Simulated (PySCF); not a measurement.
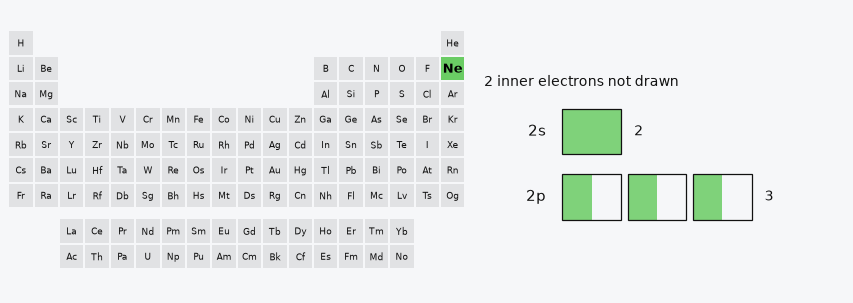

Figure 1. Left, the place of neon in the periodic table; right, the outer shells of the nominal configuration: a box for each of the 2l + 1 orbitals, shaded by the share of the shell that is filled, with the electron count at the right.

**Atomic calculation, with input and output: Ne³⁺**

Ne³⁺, configuration 1s2 2s2 2p3, multiplicity 4. Level asked for: unrestricted HF, aug-cc-pVDZ-DK, spin-free X2C-1e, Gaussian nucleus (PySCF).

### The input
```python
from pyscf import gto, scf, dft, mp, cc
import basis_set_exchange as bse
mol = gto.M(atom="Ne 0 0 0", charge=3, spin=3, symmetry="D2h",
            basis=gto.basis.parse(bse.get_basis("aug-cc-pVDZ-DK", elements=["Ne"], fmt="nwchem", header=False)),
            nucmod="G")
mf = scf.UHF(mol).sfx2c1e()
mf.irrep_nelec = {'Ag': (2, 2), 'B1u': (1, 0), 'B2u': (1, 0), 'B3u': (1, 0)}
mf.kernel()
```

The script is an equivalent of what the driver set up; the driver computed the properties (radii, ⟨L²⟩, response) afterwards. It also set what the script leaves out: max_cycle = 3, guess = atom. It held the occupations shell by shell, which the script's counts by irreducible representation don't always enforce.

Hardware: 1 thread of Intel Xeon @ 2.90GHz, 163 GiB of memory available, shared host.

Launched within a batch (the task file carries these settings):
```bash
OMP_NUM_THREADS=1 python <driver script> TASK.json OUT
```

### Log (extracts)
```
damping factor = 0
level_shift factor = 0
DIIS = <class 'pyscf.scf.diis.CDIIS'>
diis_start_cycle = 1
diis_space = 10
diis_damp = 0
SCF conv_tol = 1e-09
SCF conv_tol_grad = None
number electrons alpha = 5  beta = 2
irrep_nelec {'Ag': (2, 2), 'B1g': (0, 0), 'B2g': (0, 0), 'B3g': (0, 0), 'B1u': (1, 0), 'B2u': (1, 0), 'B3u': (1, 0)}
alpha HOMO (B2u) = -0.854403003043176  LUMO (Ag) = 0.286725591037325

WARN: HOMO -0.854403003043176 >= LUMO -0.85440300306081

cycle= 1 E= -123.439668114745  delta_E= 5.19  |g|= 1.63  |ddm|= 1.74
alpha HOMO (B1u) = -3.94406793879541  LUMO (Ag) = -0.965449526858087
  HOMO = -3.9440679388  LUMO = -2.71424208772  gap/eV = 33.46527
cycle= 2 E= -124.186541720945  delta_E= -0.747  |g|= 0.155  |ddm|= 2.27
alpha HOMO (B1u) = -3.60967634119582  LUMO (Ag) = -0.898415647654338
  HOMO = -3.6096763412  LUMO = -2.20242975878  gap/eV = 38.29313
cycle= 3 E= -124.192343668811  delta_E= -0.0058  |g|= 0.0304  |ddm|= 0.333
SCF not converged.
SCF energy = -124.192343668811 after 3 cycles  <S^2> = 3.7518617  2S+1 = 4.0009308
```

### Outcome

- outcome: not converged
- total energy: −124.192344 hartree
- ⟨S²⟩: 3.752
- SCF iterations: 3

### What went wrong

One thing in this input was made wrong on purpose: too few SCF iterations. The run did not meet its convergence test in 3 iterations, so its last values are not results.

Time and hardware: the PySCF run behind this lasted 0.07 s of wall time on one thread of Intel Xeon Platinum 8375C. The machine was shared with other jobs, which can slow a run. Work shared with other runs, such as the integrals, isn't counted.
